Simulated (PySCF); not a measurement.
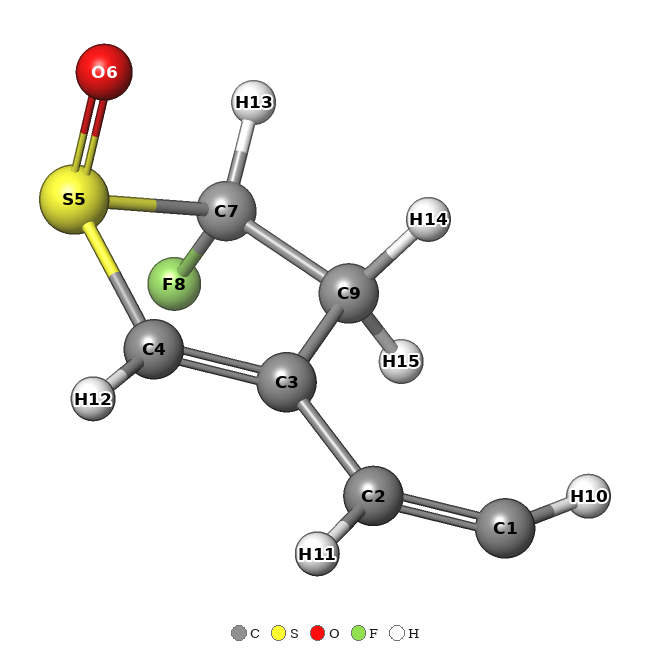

State: neutral, doublet. The geometry was computed by an optimisation with GFN2-xTB. No frequency run is at hand to confirm it as a minimum. Level of theory: UKS B3LYP, pcH-1 on C F H O S, non-relativistic (PySCF 2.14.0). Fermi-contact and spin-dipolar terms alone, no spin-orbit part.

> Which nucleus has the largest dipolar (anisotropic) hyperfine coupling?

13C at C1: principal values −84.6, −58.6, 143.2 MHz.

List the isotropic and dipolar parts for the nuclei with the largest dipolar parts, one of each equivalent set.

```json
{"atom": "C1", "isotope": "13C", "a_iso (MHz)": "329.3", "dipolar part (MHz)": "−84.6, −58.6, 143.2"}
{"atom": "H10", "isotope": "1H", "a_iso (MHz)": "30.6", "dipolar part (MHz)": "−33.3, −7.7, 41.0"}
{"atom": "C2", "isotope": "13C", "a_iso (MHz)": "−12.1", "dipolar part (MHz)": "−19.2, 2.9, 16.4"}
{"atom": "H11", "isotope": "1H", "a_iso (MHz)": "119.8", "dipolar part (MHz)": "−6.6, −5.7, 12.3"}
{"atom": "C3", "isotope": "13C", "a_iso (MHz)": "82.8", "dipolar part (MHz)": "−9.0, −2.5, 11.5"}
{"atom": "C4", "isotope": "13C", "a_iso (MHz)": "−4.8", "dipolar part (MHz)": "−8.9, 2.6, 6.3"}
{"atom": "H15", "isotope": "1H", "a_iso (MHz)": "2.0", "dipolar part (MHz)": "−3.3, −2.4, 5.7"}
{"atom": "H14", "isotope": "1H", "a_iso (MHz)": "3.2", "dipolar part (MHz)": "−2.3, −2.0, 4.3"}
```

Timing: the PySCF run behind this (15 atoms in its input) needed 3.3 min of wall time on one thread of Arm Neoverse N1, with a peak memory of 0.97 GiB. The host was shared with other jobs, which can slow a run.
